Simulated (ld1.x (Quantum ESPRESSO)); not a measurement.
**A TM potential for holmium, from input to tests**

Aim: build the potential from the settings below, then test how well it stands in for the atom: other configurations, scattering, ghost states and the plane-wave cutoff that it needs.

Method: ld1.x (Quantum ESPRESSO) 7.5, LDA (PW92), scalar-relativistic.

**1. The atom and the settings**

The settings as typed:

- element: holmium (Ho, Z = 67)
- type: norm-conserving Troullier–Martins (Kleinman–Bylander form)
- frozen core: [Kr] 4d10
- valence charge: 21
- reference configuration: 4f10 5s2 5p6 5d1 6s2 6p0
- partial waves: 5s (bound): rc 2.15 bohr; 5p (bound): rc 2.05 bohr; 5d (bound): rc 1.90 bohr; 4f (bound): rc 1.25 bohr
- occupied shells without a wave: 6s
- local potential: all-electron potential smoothed inside 1.95 bohr (lloc = -1)
- core correction: not asked for

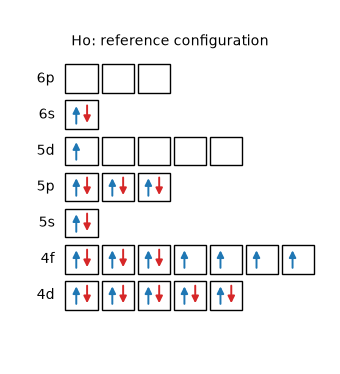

The outer shells as boxes. The arrows follow Hund's rule for the drawing; the calculation itself is spin-unpolarised.

The nodes and maxima of the atom's own shells, from an earlier all-electron run, set the scale for the radii.

All-electron outer shells of the reference configuration (LDA (PW92), scalar-relativistic, ld1.x):

```tsv
shell	level (eV)	outermost node (bohr)	outermost maximum (bohr)
4p	-309.75	0.27	0.51
4d	-166.15	0.25	0.52
5s	-54.54	0.61	1.13
5p	-29.25	0.66	1.28
4f	-9.56	–	0.52
6s	-4.48	1.52	3.18
5d	-2.36	0.74	1.91
6p	-1.39	1.83	4.46
```

**2. The generation run**

Ho.in reads:

```
 &input
   title='Ho', zed=67., rel=1, dft='PW', iswitch=3,
   config='[Xe] 4f10 5d1 6s2 6p0',
   nld=4, rlderiv=2.35, eminld=-6.0, emaxld=5.0, deld=0.02
 /
 &inputp
   pseudotype=2, tm=.true., lloc=-1, rcloc=1.95,
   nlcc=.false.,
   file_pseudopw='Ho.UPF', file_wfcaegen='ae.wfc', file_wfcncgen='nc.wfc', file_beta='beta', file_chi='chi'
 /
4
5S  1  0   2.00   0.00  2.15  2.15  0.0
5P  2  1   6.00   0.00  2.05  2.05  0.0
5D  3  2   1.00   0.00  1.90  1.90  0.0
4F  4  3  10.00   0.00  1.25  1.25  0.0
 &test
   configts(1)='4f10 5s2 5p6 5d1 6s2 6p0'
 /
```

The run is started by

```console
$ ld1.x < Ho.in > Ho.out
```

What the program wrote to Ho.out (without the banner and most projector matrices):

```text
     Program LD1 v.7.5
     --------------------------- All-electron run ----------------------------

     Ho
     scalar relativistic calculation

     atomic number is 67.00
     dft =PW   lsd =0 sic =0 latt =0  beta=0.20 tr2=1.0E-14
     Exchange-correlation= PW
                           (   1   4   0   0   0   0   0)
     mesh =1265 r(mesh) =  99.01857 a.u. xmin = -7.00 dx = 0.01250
     1 Ry =  13.60569312 eV, c = 137.03599908

     n l     nl                  e(Ry)          e(Ha)          e(eV)
     1 0     1S 1( 2.00)     -4076.0135     -2038.0068    -55456.9892
     2 0     2S 1( 2.00)      -682.2970      -341.1485     -9283.1234
     2 1     2P 1( 6.00)      -604.7441      -302.3721     -8227.9628
     3 0     3S 1( 2.00)      -152.8064       -76.4032     -2079.0371
     3 1     3P 1( 6.00)      -129.1107       -64.5554     -1756.6407
     4 0     4S 1( 2.00)       -30.5776       -15.2888      -416.0295
     4 1     4P 1( 6.00)       -22.7659       -11.3830      -309.7461
     3 2     3D 1(10.00)       -98.9859       -49.4930     -1346.7718
     5 0     5S 1( 2.00)        -4.0089        -2.0045       -54.5443
     5 1     5P 1( 6.00)        -2.1497        -1.0748       -29.2478
     4 2     4D 1(10.00)       -12.2121        -6.1061      -166.1546
     4 3     4F 1(10.00)        -0.7023        -0.3512        -9.5555
     5 2     5D 1( 1.00)        -0.1738        -0.0869        -2.3651
     6 0     6S 1( 2.00)        -0.3294        -0.1647        -4.4816
     6 1     6P 1( 0.00)        -0.1021        -0.0510        -1.3887

     final scf error:  5.8E-15 reached in  29 iterations

     Etot =  -25216.197515 Ry,  -12608.098757 Ha, -343083.845114 eV

     Ekin =   27267.729693 Ry,   13633.864846 Ha,  370996.362362 eV
     Encl =  -61783.933011 Ry,  -30891.966506 Ha, -840613.232483 eV
     Eh   =    9823.566635 Ry,    4911.783317 Ha,  133656.433005 eV
     Exc  =    -523.560831 Ry,    -261.780415 Ha,   -7123.407997 eV

     normalization and overlap integrals

     s(1S/1S) =  1.000000  <r> =   0.0208  <r2> =    0.0006  r(max) =   0.0132
     s(2S/2S) =  1.000000  <r> =   0.0881  <r2> =    0.0092  r(max) =   0.0749
     s(2P/2P) =  1.000000  <r> =   0.0781  <r2> =    0.0074  r(max) =   0.0605
     s(3S/3S) =  1.000000  <r> =   0.2301  <r2> =    0.0605  r(max) =   0.2113
     s(3P/3P) =  1.000000  <r> =   0.2291  <r2> =    0.0608  r(max) =   0.2086
     s(4S/4S) =  1.000000  <r> =   0.5186  <r2> =    0.3037  r(max) =   0.4821
     s(4P/4P) =  1.000000  <r> =   0.5496  <r2> =    0.3437  r(max) =   0.5068
     s(3D/3D) =  1.000000  <r> =   0.2080  <r2> =    0.0508  r(max) =   0.1687
     s(5S/5S) =  1.000000  <r> =   1.2577  <r2> =    1.7815  r(max) =   1.1278
     s(5P/5P) =  1.000000  <r> =   1.4852  <r2> =    2.5128  r(max) =   1.2780
     s(4D/4D) =  1.000000  <r> =   0.5947  <r2> =    0.4106  r(max) =   0.5196
     s(4F/4F) =  1.000000  <r> =   0.7960  <r2> =    0.8395  r(max) =   0.5196
     s(5D/5D) =  1.000000  <r> =   2.8275  <r2> =   10.0173  r(max) =   1.9066
     s(6S/6S) =  1.000000  <r> =   3.7981  <r2> =   16.4332  r(max) =   3.1829
     s(6P/6P) =  1.000000  <r> =   5.4310  <r2> =   34.0812  r(max) =   4.4607

     ------------------------ End of All-electron run ------------------------

     --------------------- Generating NC pseudopotential ---------------------

      Generating local potential from pseudized AE potential:
      Matching radius rcloc =   1.9500

      Local pseudo, rcloc= 1.955 Estimated cut-off energy=     6.53 Ry

      Wfc   5S  rcut= 2.160  Using Troullier-Martins method

      Wfc   5P  rcut= 2.055  Using Troullier-Martins method

      Wfc   5D  rcut= 1.907  Using Troullier-Martins method

      Wfc   4F  rcut= 1.246  Using Troullier-Martins method

     ------------------- End of pseudopotential generation -------------------

     [... the all-electron block is printed once more ...]


     Computing logarithmic derivative in   2.34334

       Warning: n=4, l=3 expected 0 nodes, found 1
       Setting wfc to zero for this iteration
       (This warning will only be printed once per wavefunction)

     Computing logarithmic derivative in   2.34334
     Computing the partial wave expansion
     R is outside the sphere for l=    0 j= 0.00
     R is outside the sphere for l=    1 j= 0.00
     R is outside the sphere for l=    2 j= 0.00
     R is outside the sphere for l=    3 j= 0.00

     ---------------------- Testing the pseudopotential ----------------------

     Ho
     scalar relativistic calculation

     atomic number is 67.00   valence charge is 21.00
     dft =PW   lsd =0 sic =0 latt =0  beta=0.20 tr2=1.0E-14
     mesh =1265 r(mesh) =  99.01857 xmin = -7.00 dx = 0.01250

     n l     nl             e AE (Ry)        e PS (Ry)    De AE-PS (Ry)
     4 3     4F   1(10.00)       -0.70232       -0.70231       -0.00000
     1 0     5S   1( 2.00)       -4.00893       -4.00893       -0.00000
     2 1     5P   1( 6.00)       -2.14967       -2.14967        0.00000
     3 2     5D   1( 1.00)       -0.17383       -0.17383       -0.00000
     2 0     6S   1( 2.00)       -0.32939       -0.34105        0.01166  !
     3 1     6P   1( 0.00)       -0.10207       -0.10193       -0.00014

     eps = 3.4E-15  iter = 16

     Etot =  -25216.197515 Ry,  -12608.098757 Ha, -343083.845114 eV
     Etotps =  -332.755220 Ry,    -166.377610 Ha,   -4527.365414 eV

     Ekin =     358.038131 Ry,     179.019066 Ha,    4871.356941 eV
     Encl =    -728.565088 Ry,    -364.282544 Ha,   -9912.633008 eV
     Ehrt =     313.928944 Ry,     156.964472 Ha,    4271.220868 eV
     Ecxc =     -31.670031 Ry,     -15.835015 Ha,    -430.892722 eV
     Epseu=    -244.487176 Ry,    -122.243588 Ha,   -3326.417494 eV

     ---------------------- End of pseudopotential test ----------------------
```

It took 2.8 s on 1 thread of Neoverse-V1, shared host. (Generation and the later configuration tests together.)

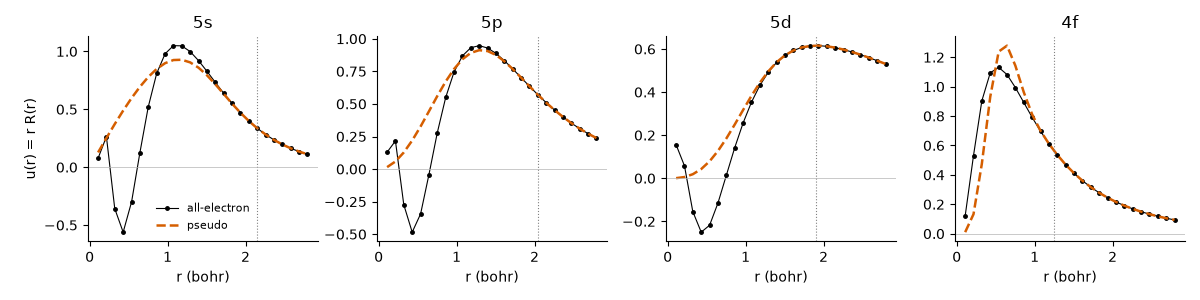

All-electron and pseudo partial waves (5s, 5p, 5d, 4f), with the matching radii dotted. The curves join 26 sampled radii, too few to resolve the innermost nodes.

[end of part 1 of 2]
